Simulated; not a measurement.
## Run report: LiSi32C32 (charge +1), nudged elastic band (part 1 of 3)

System: LiSi32C32 (defect cell, 65 atoms in the cell, total charge +1).
Method: DFT, PBEsol, PAW, plane waves.

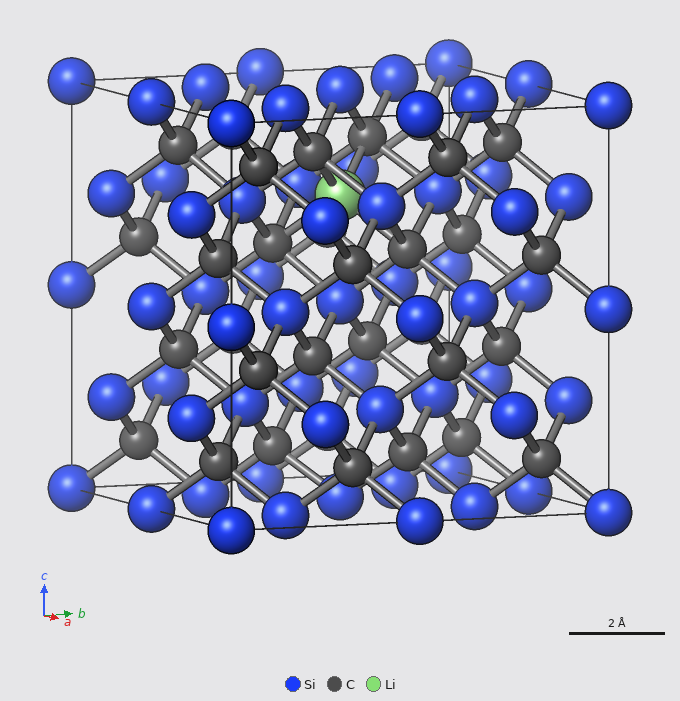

The starting structure (ball-and-stick view of the cell of the calculation, seen slightly off an axis). An atom can appear more than once, as a periodic image.

## Input file
```yaml
crystal:
  lattice:
    - [8.713706, 0.000000, 0.000000]
    - [0.000000, 8.713706, 0.000000]
    - [0.000000, 0.000000, 8.713706]
  atoms:
    - { symbol: Si, position: [0.000080, 0.999307, 0.999877] }
    - { symbol: Si, position: [0.999984, 0.999228, 0.499228] }
    - { symbol: Si, position: [0.000122, 0.499282, 0.000972] }
    - { symbol: Si, position: [0.000056, 0.499215, 0.498180] }
    - { symbol: Si, position: [0.500040, 0.999358, 0.000969] }
    - { symbol: Si, position: [0.499984, 0.999284, 0.498178] }
    - { symbol: Si, position: [0.500164, 0.499395, 0.009116] }
    - { symbol: Si, position: [0.499889, 0.499129, 0.490278] }
    - { symbol: Si, position: [0.249622, 0.248862, 0.999963] }
    - { symbol: Si, position: [0.249312, 0.248557, 0.498836] }
    - { symbol: Si, position: [0.249407, 0.749865, 0.000153] }
    - { symbol: Si, position: [0.249632, 0.749671, 0.499161] }
    - { symbol: Si, position: [0.750632, 0.248641, 0.000143] }
    - { symbol: Si, position: [0.750433, 0.248865, 0.499158] }
    - { symbol: Si, position: [0.750582, 0.749809, 0.000109] }
    - { symbol: Si, position: [0.750638, 0.749866, 0.498925] }
    - { symbol: Si, position: [0.249710, 0.999229, 0.249517] }
    - { symbol: Si, position: [0.248649, 0.999285, 0.749497] }
    - { symbol: Si, position: [0.248652, 0.499222, 0.249569] }
    - { symbol: Si, position: [0.240764, 0.499125, 0.749429] }
    - { symbol: Si, position: [0.750355, 0.999311, 0.249591] }
    - { symbol: Si, position: [0.751451, 0.999358, 0.749565] }
    - { symbol: Si, position: [0.751455, 0.499279, 0.249647] }
    - { symbol: Si, position: [0.759607, 0.499401, 0.749687] }
    - { symbol: Si, position: [0.999983, 0.248943, 0.249508] }
    - { symbol: Si, position: [0.000051, 0.247889, 0.749501] }
    - { symbol: Si, position: [0.000082, 0.749591, 0.249598] }
    - { symbol: Si, position: [0.000126, 0.750682, 0.749569] }
    - { symbol: Si, position: [0.499982, 0.247889, 0.249566] }
    - { symbol: Si, position: [0.499886, 0.239990, 0.749424] }
    - { symbol: Si, position: [0.500048, 0.750686, 0.249649] }
    - { symbol: Si, position: [0.500167, 0.758834, 0.749693] }
    - { symbol: C, position: [0.125222, 0.124456, 0.124837] }
    - { symbol: C, position: [0.125199, 0.124439, 0.624737] }
    - { symbol: C, position: [0.125347, 0.624558, 0.124758] }
    - { symbol: C, position: [0.123612, 0.625440, 0.623805] }
    - { symbol: C, position: [0.625326, 0.124587, 0.124757] }
    - { symbol: C, position: [0.626203, 0.122839, 0.623801] }
    - { symbol: C, position: [0.626377, 0.625599, 0.126545] }
    - { symbol: C, position: [0.625358, 0.624592, 0.624588] }
    - { symbol: C, position: [0.374264, 0.373502, 0.126517] }
    - { symbol: C, position: [0.374749, 0.373990, 0.624294] }
    - { symbol: C, position: [0.375280, 0.874469, 0.124749] }
    - { symbol: C, position: [0.374267, 0.876220, 0.623790] }
    - { symbol: C, position: [0.875234, 0.374513, 0.124749] }
    - { symbol: C, position: [0.876989, 0.373496, 0.623785] }
    - { symbol: C, position: [0.875379, 0.874606, 0.124891] }
    - { symbol: C, position: [0.875231, 0.874462, 0.624794] }
    - { symbol: C, position: [0.375223, 0.124441, 0.374726] }
    - { symbol: C, position: [0.374267, 0.122841, 0.875731] }
    - { symbol: C, position: [0.374272, 0.625444, 0.373131] }
    - { symbol: C, position: [0.375079, 0.624576, 0.874879] }
    - { symbol: C, position: [0.875305, 0.124460, 0.374744] }
    - { symbol: C, position: [0.875247, 0.124579, 0.874832] }
    - { symbol: C, position: [0.875248, 0.624552, 0.374867] }
    - { symbol: C, position: [0.877023, 0.625602, 0.875893] }
    - { symbol: C, position: [0.125202, 0.374459, 0.374721] }
    - { symbol: C, position: [0.123604, 0.373509, 0.875734] }
    - { symbol: C, position: [0.125223, 0.874543, 0.374743] }
    - { symbol: C, position: [0.125347, 0.874472, 0.874836] }
    - { symbol: C, position: [0.626207, 0.373511, 0.373138] }
    - { symbol: C, position: [0.625350, 0.374304, 0.874873] }
    - { symbol: C, position: [0.625321, 0.874474, 0.374864] }
    - { symbol: C, position: [0.626377, 0.876251, 0.875898] }
    - { symbol: Li, position: [0.500492, 0.499722, 0.749925] }
  symmetry: { detect: false }
kpoints:
  mp_grid: { grid: [1, 1, 1], shift: [0.25, 0.25, 0.25] }
hamiltonian:
  xc: pbesol
total_charge: 1
scf:
  occupations: { method: fermi_dirac, width: 0.01 }
neb:
  images: 5
  f_tol: 0.06
  max_iterations: 90
  relax_end_points: true
  final_atoms:
    - { symbol: Si, position: [0.000080, 0.999307, 0.999877] }
    - { symbol: Si, position: [0.999984, 0.999228, 0.499228] }
    - { symbol: Si, position: [0.000122, 0.499282, 0.000972] }
    - { symbol: Si, position: [0.000056, 0.499215, 0.498180] }
    - { symbol: Si, position: [0.500040, 0.999358, 0.000969] }
    - { symbol: Si, position: [0.499984, 0.999284, 0.498178] }
    - { symbol: Si, position: [0.500164, 0.499395, 0.009116] }
    - { symbol: Si, position: [0.499889, 0.499129, 0.490278] }
    - { symbol: Si, position: [0.249622, 0.248862, 0.999963] }
    - { symbol: Si, position: [0.249312, 0.248557, 0.498836] }
    - { symbol: Si, position: [0.249407, 0.749865, 0.000153] }
    - { symbol: Si, position: [0.249632, 0.749671, 0.499161] }
    - { symbol: Si, position: [0.750632, 0.248641, 0.000143] }
    - { symbol: Si, position: [0.750433, 0.248865, 0.499158] }
    - { symbol: Si, position: [0.750582, 0.749809, 0.000109] }
    - { symbol: Si, position: [0.750638, 0.749866, 0.498925] }
    - { symbol: Si, position: [0.249710, 0.999229, 0.249517] }
    - { symbol: Si, position: [0.248649, 0.999285, 0.749497] }
    - { symbol: Si, position: [0.248652, 0.499222, 0.249569] }
    - { symbol: Si, position: [0.240764, 0.499125, 0.749429] }
    - { symbol: Si, position: [0.750355, 0.999311, 0.249591] }
    - { symbol: Si, position: [0.751451, 0.999358, 0.749565] }
    - { symbol: Si, position: [0.751455, 0.499279, 0.249647] }
    - { symbol: Si, position: [0.759607, 0.499401, 0.749687] }
    - { symbol: Si, position: [0.999983, 0.248943, 0.249508] }
    - { symbol: Si, position: [0.000051, 0.247889, 0.749501] }
    - { symbol: Si, position: [0.000082, 0.749591, 0.249598] }
    - { symbol: Si, position: [0.000126, 0.750682, 0.749569] }
    - { symbol: Si, position: [0.499982, 0.247889, 0.249566] }
    - { symbol: Si, position: [0.499886, 0.239990, 0.749424] }
    - { symbol: Si, position: [0.500048, 0.750686, 0.249649] }
    - { symbol: Si, position: [0.500167, 0.758834, 0.749693] }
    - { symbol: C, position: [0.125222, 0.124456, 0.124837] }
    - { symbol: C, position: [0.125199, 0.124439, 0.624737] }
    - { symbol: C, position: [0.125347, 0.624558, 0.124758] }
    - { symbol: C, position: [0.123612, 0.625440, 0.623805] }
    - { symbol: C, position: [0.625326, 0.124587, 0.124757] }
    - { symbol: C, position: [0.626203, 0.122839, 0.623801] }
    - { symbol: C, position: [0.626377, 0.625599, 0.126545] }
    - { symbol: C, position: [0.625358, 0.624592, 0.624588] }
    - { symbol: C, position: [0.374264, 0.373502, 0.126517] }
    - { symbol: C, position: [0.374749, 0.373990, 0.624294] }
    - { symbol: C, position: [0.375280, 0.874469, 0.124749] }
    - { symbol: C, position: [0.374267, 0.876220, 0.623790] }
    - { symbol: C, position: [0.875234, 0.374513, 0.124749] }
    - { symbol: C, position: [0.876989, 0.373496, 0.623785] }
    - { symbol: C, position: [0.875379, 0.874606, 0.124891] }
    - { symbol: C, position: [0.875231, 0.874462, 0.624794] }
    - { symbol: C, position: [0.375223, 0.124441, 0.374726] }
    - { symbol: C, position: [0.374267, 0.122841, 0.875731] }
    - { symbol: C, position: [0.374272, 0.625444, 0.373131] }
    - { symbol: C, position: [0.375079, 0.624576, 0.874879] }
    - { symbol: C, position: [0.875305, 0.124460, 0.374744] }
    - { symbol: C, position: [0.875247, 0.124579, 0.874832] }
    - { symbol: C, position: [0.875248, 0.624552, 0.374867] }
    - { symbol: C, position: [0.877023, 0.625602, 0.875893] }
    - { symbol: C, position: [0.125202, 0.374459, 0.374721] }
    - { symbol: C, position: [0.123604, 0.373509, 0.875734] }
    - { symbol: C, position: [0.125223, 0.874543, 0.374743] }
    - { symbol: C, position: [0.125347, 0.874472, 0.874836] }
    - { symbol: C, position: [0.626207, 0.373511, 0.373138] }
    - { symbol: C, position: [0.625350, 0.374304, 0.874873] }
    - { symbol: C, position: [0.625321, 0.874474, 0.374864] }
    - { symbol: C, position: [0.626377, 0.876251, 0.875898] }
    - { symbol: Li, position: [0.375492, 0.374722, 0.874925] }
```

Launched with:
```bash
dft run in.yaml --threads 4 --pin off --max-ram 61750MiB --runs-dir r --events-out ev --progress --plain --backend cuda --devices 0, --max-vram 37GiB
```

## What the program printed
```
Pseudopotentials: kind: paw
Functional definition: PBEsol
  exchange = pbesol_x
  correlation = pbesol_c
parallel-image band execution: 3 concurrent image workers
NEB image 0
Crystal: 65 atoms, lattice volume = 661.620 Å³
Basis set: ecut = 420 eV, 13037 PW (Γ), exchange–correlation on 120×120×120 points (8 copies of the dense FFT grid, shifted against one another)
Bands: 194, of which v1, the nominal top of the filled ones, is band 129 counted from 1 (128 counted from 0)
Symmetry: 1 space group operations
k-points: 1
Non-local potential: Si, projectors of the file, l = 0: 2, l = 1: 2, l = 2: 2
Non-local potential: C, projectors of the file, l = 0: 2, l = 1: 2, l = 2: 1
Non-local potential: Li, projectors of the file, l = 0: 3, l = 1: 2, l = 2: 1
PAW form: soft (Blöchl's): semilocal exchange-correlation on the pseudo side does not see the compensation charge
PAW frozen core: Si, regenerated for the run's functional, and the local potential with it (the file was generated under x = pbe(κ = 0.804, μ = 0.2195149727645171), c = pbe(β = 0.06672455060314922))
PAW frozen core: C, regenerated for the run's functional, and the local potential with it (the file was generated under x = pbe(κ = 0.804, μ = 0.2195149727645171), c = pbe(β = 0.06672455060314922))
PAW one-centre angular grid: Si, 110 points (default); XC on 64 Gauss nodes
PAW one-centre angular grid: C, 110 points (default); XC on 64 Gauss nodes
PAW one-centre angular grid: Li, 110 points (default); XC on 64 Gauss nodes
Initial density: superposition of atomic densities (neutral atoms scaled as one to the charged cell's electrons: chi_scale 0, normalization atom), corrected by the library's trained network
Initial wavefunctions: pseudopotential atomic-orbital guess
Functional: x = pbesol(κ = 0.804, μ = 0.12345679012345678), c = pbesol(β = 0.046)
SCF iter   1: F=—  HF=-28011.279233 eV  |F-HF|=—  |Δ(HF+E_count)|=         —  Δρ=6.66e-3  dr2=3.30e-1  ethr=1.77e-3  ⟨swp⟩=6.0  Hψ=883  notcnv=0  defer=24
preconditioner: auto → Resta (q_TF=auto, 2.332 Å⁻¹)  ε∞=4.8  [insulator: Δε(μ)=2.286 eV  Ē_g=11.876 eV  σ=0.010 eV  W_gap=1.00  n_scr=146 (ndim 8)  ℏωp=23.1 eV  f_vac=0.000  D(μ)=0.00/eV (n_scr^D=0)  ε∞_Penn≈4.8]
SCF iter   2: F=—  HF=-28011.195953 eV  |F-HF|=—  |Δ(HF+E_count)|=   8.33e-2  Δρ=2.44e-3  dr2=3.55e-2  ethr=1.28e-4  ⟨swp⟩=3.0  Hψ=351  notcnv=0  defer=59
SCF iter   3: F=—  HF=-28011.188519 eV  |F-HF|=—  |Δ(HF+E_count)|=   7.43e-3  Δρ=7.76e-4  dr2=2.91e-3  ethr=1.38e-5  ⟨swp⟩=3.0  Hψ=270  notcnv=0  defer=59
SCF iter   4: F=—  HF=-28011.187610 eV  |F-HF|=—  |Δ(HF+E_count)|=   9.08e-4  Δρ=8.04e-5  dr2=3.07e-5  ethr=1.13e-6  ⟨swp⟩=2.0  Hψ=264  notcnv=0  defer=59
SCF iter   5: F=—  HF=-28011.188597 eV  |F-HF|=—  |Δ(HF+E_count)|=   9.87e-4  Δρ=2.41e-5  dr2=3.78e-6  ethr=1.19e-8  ⟨swp⟩=2.0  Hψ=260  notcnv=0  defer=59
SCF iter   6: F=—  HF=-28011.188597 eV  |F-HF|=—  |Δ(HF+E_count)|=   6.25e-7  Δρ=7.05e-6  dr2=4.70e-7  ethr=1.47e-9  ⟨swp⟩=2.0  Hψ=260  notcnv=0  defer=59
SCF iter   7: F=-28011.188597 eV  HF=-28011.188597 eV  |F-HF|=4.07e-10  |Δ(HF+E_count)|=   5.15e-8  Δρ=1.25e-6  dr2=9.31e-9  ethr=3.88e-11  ⟨swp⟩=4.0  Hψ=548  notcnv=0
SCF 1 converged in 7 iterations: F = -28011.188597 eV  dr2 = 9.31e-9
  greatest PAW one-centre occupation: 1.001 electrons in one spin orbital (limit 2), on the Li atom at site 64 (counted from 0), in its partial waves of l = 0
NSCF: frozen V_eff on 1 k-points
NEB image 6
SCF iter   1: F=—  HF=-28008.601885 eV  |F-HF|=—  |Δ(HF+E_count)|=         —  Δρ=6.75e-3  dr2=3.31e-1  ethr=1.77e-3  ⟨swp⟩=6.0  Hψ=883  notcnv=0  defer=29
preconditioner: auto → Resta (q_TF=auto, 2.332 Å⁻¹)  ε∞=4.8  [insulator: Δε(μ)=2.300 eV  Ē_g=11.861 eV  σ=0.010 eV  W_gap=1.00  n_scr=146 (ndim 8)  ℏωp=23.1 eV  f_vac=0.000  D(μ)=0.00/eV (n_scr^D=0)  ε∞_Penn≈4.8]
SCF iter   2: F=—  HF=-28008.517381 eV  |F-HF|=—  |Δ(HF+E_count)|=   8.45e-2  Δρ=2.47e-3  dr2=3.59e-2  ethr=1.28e-4  ⟨swp⟩=3.0  Hψ=351  notcnv=0  defer=59
SCF iter   3: F=—  HF=-28008.509684 eV  |F-HF|=—  |Δ(HF+E_count)|=   7.70e-3  Δρ=7.98e-4  dr2=3.15e-3  ethr=1.39e-5  ⟨swp⟩=2.0  Hψ=214  notcnv=0  defer=59
SCF iter   4: F=—  HF=-28008.508747 eV  |F-HF|=—  |Δ(HF+E_count)|=   9.36e-4  Δρ=1.18e-4  dr2=9.07e-5  ethr=1.22e-6  ⟨swp⟩=3.0  Hψ=284  notcnv=0  defer=59
SCF iter   5: F=—  HF=-28008.509757 eV  |F-HF|=—  |Δ(HF+E_count)|=   1.01e-3  Δρ=4.28e-5  dr2=8.77e-6  ethr=3.51e-8  ⟨swp⟩=2.0  Hψ=256  notcnv=0  defer=59
SCF iter   6: F=—  HF=-28008.509760 eV  |F-HF|=—  |Δ(HF+E_count)|=   3.06e-6  Δρ=9.24e-6  dr2=5.49e-7  ethr=3.40e-9  ⟨swp⟩=2.0  Hψ=232  notcnv=0  defer=59
SCF iter   7: F=-28008.509760 eV  HF=-28008.509760 eV  |F-HF|=7.40e-9  |Δ(HF+E_count)|=   1.94e-7  Δρ=1.92e-6  dr2=2.59e-8  ethr=3.88e-11  ⟨swp⟩=4.0  Hψ=569  notcnv=0
SCF 2 converged in 7 iterations: F = -28008.509760 eV  dr2 = 2.59e-8
NSCF: frozen V_eff on 1 k-points
NEB end point (image 0): max|allowed force component| = 1.541e-2 eV/Å (the criterion of neb.relax_end_points is 1.200e-2)
NEB end point (image 6): max|allowed force component| = 2.928e0 eV/Å (the criterion of neb.relax_end_points is 1.200e-2)
NEB image 0, for its relaxation
Initial density: handed on by an earlier stage of this run
Initial wavefunctions: those handed on with the density
iter 1 solved again at ethr=8.94e-12 eV; its pass at ethr=3.10e-3 eV (dr2=2.31e-8 eV) is discarded
SCF iter   1: F=—  HF=-28011.188481 eV  |F-HF|=—  |Δ(HF+E_count)|=         —  Δρ=2.10e-6  dr2=2.69e-8  ethr=8.94e-12  ⟨swp⟩=2.0  Hψ=667  notcnv=0
preconditioner: auto → Resta (q_TF=auto, 2.332 Å⁻¹)  ε∞=4.8  [insulator: Δε(μ)=2.349 eV  Ē_g=11.906 eV  σ=0.010 eV  W_gap=1.00  n_scr=146 (ndim 8)  ℏωp=23.1 eV  f_vac=0.000  D(μ)=0.00/eV (n_scr^D=0)  ε∞_Penn≈4.8]
NEB image 0, for its relaxation
NEB image 0, for its relaxation
NEB image 0, for its relaxation
preconditioner: auto → Resta (q_TF=auto, 2.332 Å⁻¹)  ε∞=4.8  [insulator: Δε(μ)=2.345 eV  Ē_g=11.906 eV  σ=0.010 eV  W_gap=1.00  n_scr=146 (ndim 8)  ℏωp=23.1 eV  f_vac=0.000  D(μ)=0.00/eV (n_scr^D=0)  ε∞_Penn≈4.8]
NEB image 0, for its relaxation
preconditioner: auto → Resta (q_TF=auto, 2.332 Å⁻¹)  ε∞=4.8  [insulator: Δε(μ)=2.348 eV  Ē_g=11.906 eV  σ=0.010 eV  W_gap=1.00  n_scr=146 (ndim 8)  ℏωp=23.1 eV  f_vac=0.000  D(μ)=0.00/eV (n_scr^D=0)  ε∞_Penn≈4.8]
NEB image 0, for its relaxation
NEB image 0, for its relaxation
preconditioner: auto → Resta (q_TF=auto, 2.332 Å⁻¹)  ε∞=4.8  [insulator: Δε(μ)=2.347 eV  Ē_g=11.906 eV  σ=0.010 eV  W_gap=1.00  n_scr=146 (ndim 8)  ℏωp=23.1 eV  f_vac=0.000  D(μ)=0.00/eV (n_scr^D=0)  ε∞_Penn≈4.8]
NEB image 0, for its relaxation
NEB image 0, for its relaxation
NEB image 0, for its relaxation
NEB image 0, for its relaxation
NEB image 0, for its relaxation
preconditioner: auto → Resta (q_TF=auto, 2.332 Å⁻¹)  ε∞=4.8  [insulator: Δε(μ)=2.346 eV  Ē_g=11.906 eV  σ=0.010 eV  W_gap=1.00  n_scr=146 (ndim 8)  ℏωp=23.1 eV  f_vac=0.000  D(μ)=0.00/eV (n_scr^D=0)  ε∞_Penn≈4.8]
NEB image 0, for its relaxation
NEB image 0, for its relaxation
NEB image 0, for its relaxation
NEB image 0, for its relaxation
NEB image 0, for its relaxation
NEB image 0, for its relaxation
NEB image 0, for its relaxation
NEB image 0, for its relaxation
NEB image 0, for its relaxation
NEB image 0, for its relaxation
NEB image 0, for its relaxation
NEB image 0, for its relaxation
NEB image 0, for its relaxation
NEB image 0, for its relaxation
NEB image 0, for its relaxation
NEB image 0, for its relaxation
NEB image 0, for its relaxation
NEB image 0, for its relaxation
NEB image 0, for its relaxation
NEB image 0, for its relaxation
NEB image 0, for its relaxation
NEB image 0, for its relaxation
NEB image 0, for its relaxation
NEB image 0, for its relaxation
NEB image 0, for its relaxation
NEB image 0, for its relaxation
NEB image 0, for its relaxation
NEB image 0, for its relaxation
NEB image 0, for its relaxation
NEB image 0, for its relaxation
NEB image 0, for its relaxation
NEB image 0, for its relaxation
NEB image 0, for its relaxation
NEB image 0, for its relaxation
NEB image 0, for its relaxation
NEB image 0, for its relaxation
NEB image 0, for its relaxation
NEB image 0, for its relaxation
NEB image 0, for its relaxation
NEB image 0, for its relaxation
NEB image 0, for its relaxation
NEB image 0, for its relaxation
NEB image 0, for its relaxation
NEB image 0, for its relaxation
NEB image 0, for its relaxation
NEB image 0, for its relaxation
NEB image 0, for its relaxation
NEB image 0, for its relaxation
NEB image 0, for its relaxation
NEB image 0, for its relaxation
NEB image 0, for its relaxation
NEB image 0, for its relaxation
NEB image 0, for its relaxation
NEB image 0, for its relaxation
NEB image 0, for its relaxation
NEB image 0, for its relaxation
NEB image 0, for its relaxation
NEB image 0, for its relaxation
NEB image 0, for its relaxation
NEB image 0, for its relaxation
NEB image 0, for its relaxation
NEB image 0, for its relaxation
NEB image 0, for its relaxation
NEB image 0, for its relaxation
NEB image 0, for its relaxation
NEB image 0, for its relaxation
NEB image 0, for its relaxation
NEB image 0, for its relaxation
NEB image 0, for its relaxation
NEB image 0, for its relaxation
NEB image 0, for its relaxation
NEB image 0, for its relaxation
NEB image 0, for its relaxation
NEB image 0, for its relaxation
```

Timing: the PBEsol path search behind this (65 atoms in its input) took 4.7 min of wall time on one NVIDIA H100 GPU, with 4 threads of AMD EPYC 7R13. The host was shared, so the time is rough. The program was a development build.
